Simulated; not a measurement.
```yaml
atoms:
  - { symbol: Al, position_ang: [0.2857, 1.4917, -0.7291] }
  - { symbol: Cl, position_ang: [2.2664, 1.1600, -0.1172] }
  - { symbol: Cl, position_ang: [-0.2009, 3.2510, -1.7477] }
  - { symbol: S, position_ang: [-1.2645, 0.0453, -0.3371] }
  - { symbol: C, position_ang: [-0.3909, -1.2818, 0.5934] }
  - { symbol: H, position_ang: [0.6927, -1.1114, 0.6399] }
  - { symbol: H, position_ang: [-0.5888, -2.2353, 0.0856] }
  - { symbol: H, position_ang: [-0.7997, -1.3194, 1.6121] }
```

Geometry: r2SCAN-D4/def2-SVP.

These are results of RKS PBE0-D4/def2-TZVP, not measurements.

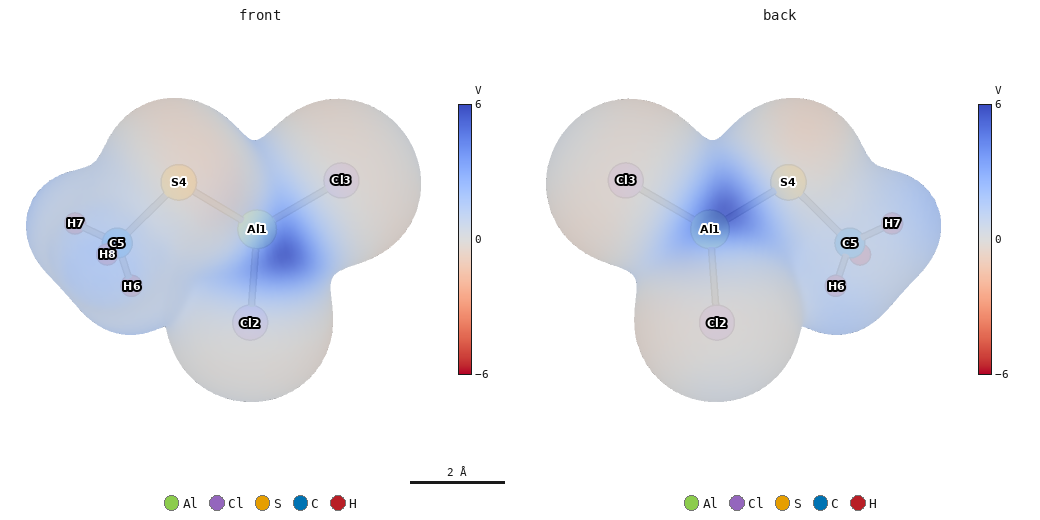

CH₃AlCl₂S (AlCl2(SMe)). The molecular electrostatic potential painted on the density surface at 0.004 e/bohr³, seen from the front and from behind; red is negative and blue positive.

Question: Which sites attract a positive test charge, and which a negative one?

Answer: A positive charge is drawn to the negative regions and a negative charge to the positive ones. The most negative region (about −0.5 V) lies over S4, the most positive (about +5.1 V) over Al1. Cl3 shows a σ-hole: about +0.2 V at the tip opposite its bond, against about −0.2 V on its flanks.

A run of the PBE0-D4/def2-TZVP single point behind this (8 atoms in its input) took 2.7 s of wall time on 4 threads of Arm Neoverse V2. The command was `dft run in.yaml --threads 4 --pin off --events-out ev --progress --plain --max-ram 3916MiB`. The host was shared with other jobs. The program was a development build.
